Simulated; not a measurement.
```sh
dft run in.yaml --threads 2 --pin off --events-out ev --progress --plain --max-ram 4352MiB
```

```yaml
crystal:
  periodic: [false, false, false]
  atoms:
    - {symbol: O, position_ang: [-0.386960, 2.397847, -0.260387]}
    - {symbol: C, position_ang: [-0.034705, -1.749251, -0.080882]}
    - {symbol: C, position_ang: [0.159749, -0.470492, 0.122557]}
    - {symbol: Si, position_ang: [0.435063, 1.152348, 0.404817]}
    - {symbol: H, position_ang: [-1.094268, 2.173067, -0.868935]}
    - {symbol: H, position_ang: [1.464379, 1.689047, 1.299056]}
    - {symbol: H, position_ang: [-0.717535, -2.340833, 0.531262]}
    - {symbol: H, position_ang: [0.478227, -2.299423, -0.871556]}
basis:
  gaussian: {orbitals: def2-TZVPP}
hamiltonian: {xc: pbe0, dispersion: d4}
output: {orbitals: {seedname: orbitals}}
```

Describe the molecule in this file.

The molecule is C₂H₄OSi. This geometry has Cs symmetry. Coordination: 1 O bent; 1 C trigonal planar; 1 C linear; 1 Si trigonal planar.

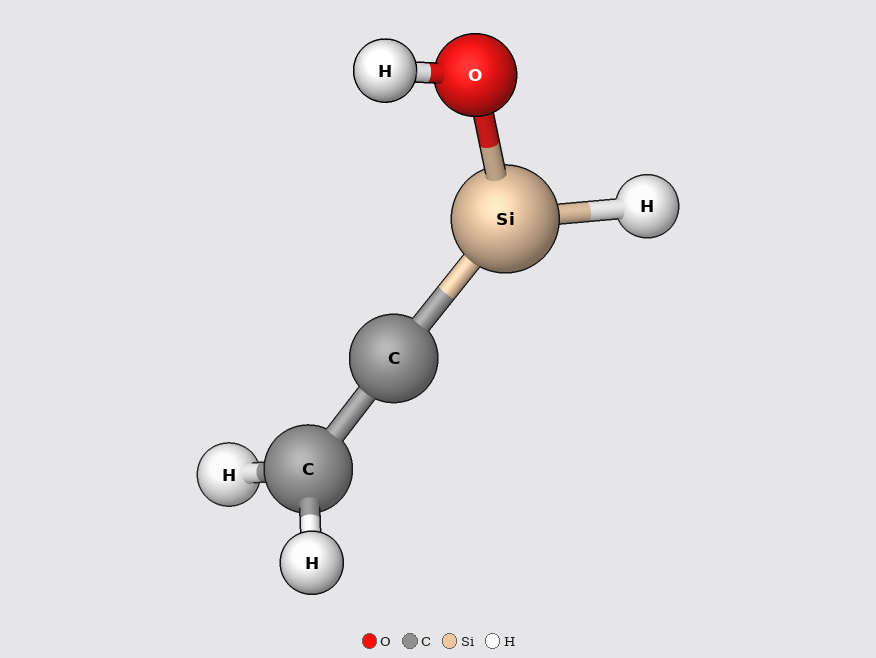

Timing: the PBE0-D4/def2-TZVPP run behind this (8 atoms in its input) took 2 s (wall time) on 2 threads of Arm Neoverse V2. The host was shared, so the time is rough. The program was a development build.
